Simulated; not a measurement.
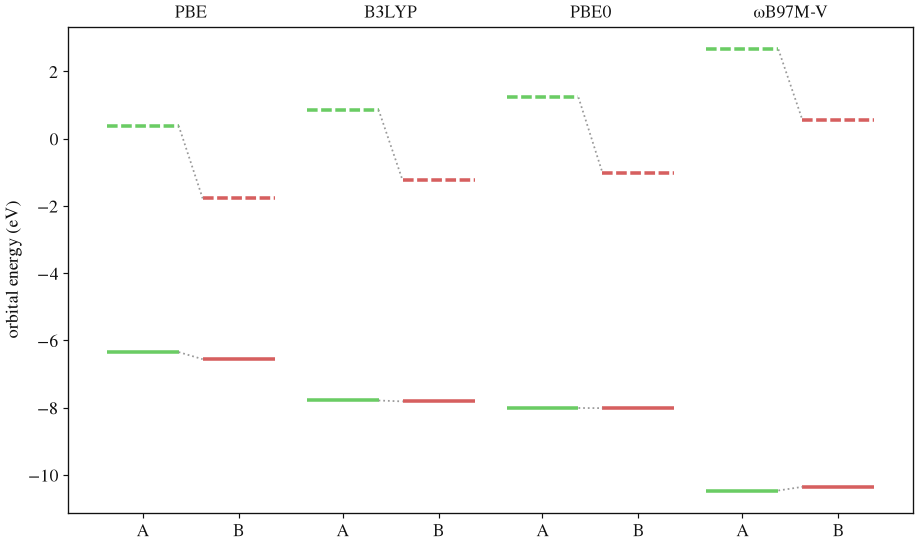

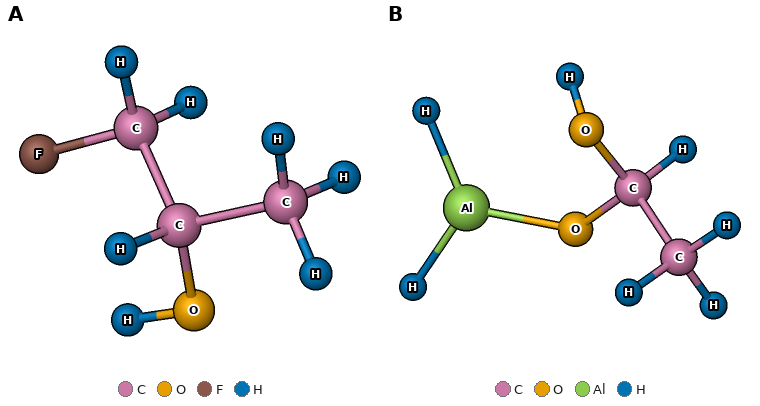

One change: A, C₃H₇FO (SMILES C[C@H](O)CF), becomes B, C₂H₇AlO₂ (SMILES C[C@H](O)[O][AlH2]). CH₂F (bound through C) on C is replaced by AlH₂O (bound through O). HOMO (solid) and LUMO (dashed) computed in def2-TZVPP at PBE0-D4/def2-TZVP geometries, both minima by their frequencies, gas phase. Empty levels above zero depend strongly on the basis.

Question: What does the change do to HOMO and LUMO?

Answer: PBE: the HOMO falls by 0.21 eV, the LUMO falls by 2.16 eV, and the separation goes from 6.73 to 4.78 eV. B3LYP: the HOMO falls by 0.03 eV, the LUMO falls by 2.10 eV, and the separation goes from 8.65 to 6.58 eV. PBE0: the HOMO hardly moves, the LUMO falls by 2.24 eV, and the separation goes from 9.24 to 7.00 eV. ωB97M-V: the HOMO rises by 0.11 eV, the LUMO falls by 2.10 eV, and the separation goes from 13.12 to 10.91 eV.

Question: Do the functionals agree on the effect?

Answer: Not on every direction; the HOMO shift lies between −0.21 and 0.11 eV and the LUMO shift between −2.24 and −2.10 eV, while the separations themselves differ by up to 6.4 eV between functionals.

Known limits of this run: one conformer of each flexible molecule.
